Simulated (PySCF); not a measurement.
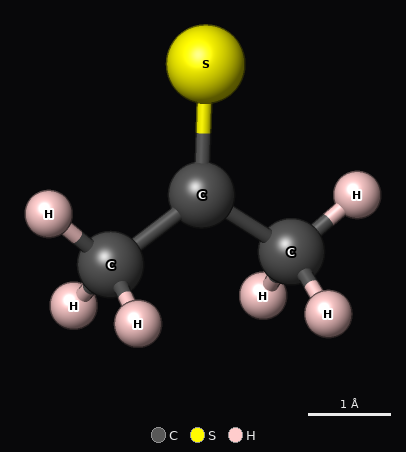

Starting structure of C₃H₆S. Style: ball-and-stick. Shown at a tilt.

The start comes from GFN2-xTB. Its atoms were then displaced at random by about 0.01 Å.

Theory: PySCF, PBE0-D3(BJ)/def2-TZVP geometry optimisation, gas phase.

```xyz
10

C    -1.2246   -0.1880    0.2561
C    -0.0554    0.3438   -0.4772
C     1.2599   -0.0663    0.0451
S    -0.1569    1.3079   -1.7824
H    -1.2208    0.1552    1.2823
H    -1.2503   -1.2483    0.2487
H    -2.1515    0.1936   -0.2096
H     2.0988    0.3639   -0.5489
H     1.3897    0.2710    1.1068
H     1.3616   -1.1539    0.0581
```

### Where does the relaxation end?

H10 moves most after the best rigid fit: 0.15 Å. By element the largest moves are H 0.15 Å, S 0.06 Å, C 0.03 Å. Near-neighbour distances that change, for instance: C1–H6 1.061 → 1.096 Å, C3–H9 1.122 → 1.096 Å, C2–C3 1.473 → 1.493 Å, C1–H7 1.105 → 1.087 Å. Among the angles between lasting bonds that change: H5–C1–H6 108.9° → 106.2°, H5–C1–H7 107.0° → 109.7°, C2–C1–H7 109.3° → 111.7°. The energy falls by 7.67 kJ/mol in 5 geometry steps.

Step by step:

| step | E − E(0), kJ/mol |
| --- | --- |
| 0 | 0.00 |
| 1 | -6.93 |
| 2 | -7.53 |
| 3 | -7.56 |
| 4 | -7.66 |
| 5 | -7.67 |

Final geometry:

```xyz
10

C    -1.2350   -0.1784    0.2290
C    -0.0464    0.3668   -0.4915
C     1.2751   -0.0588    0.0590
S    -0.1793    1.3560   -1.7668
H    -1.1693    0.0590    1.2966
H    -1.2385   -1.2719    0.1582
H    -2.1649    0.2123   -0.1768
H     2.0962    0.2566   -0.5800
H     1.4091    0.3818    1.0540
H     1.3035   -1.1446    0.1972
```

The end point in the same view:

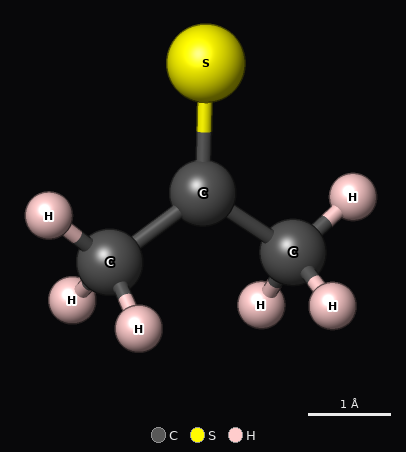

Timing: the PBE0-D3(BJ)/def2-TZVP geometry optimisation behind this (10 atoms in its input) needed 41 s on one thread of Arm Neoverse V2, with a peak memory of 0.73 GiB. The host was shared with other jobs.
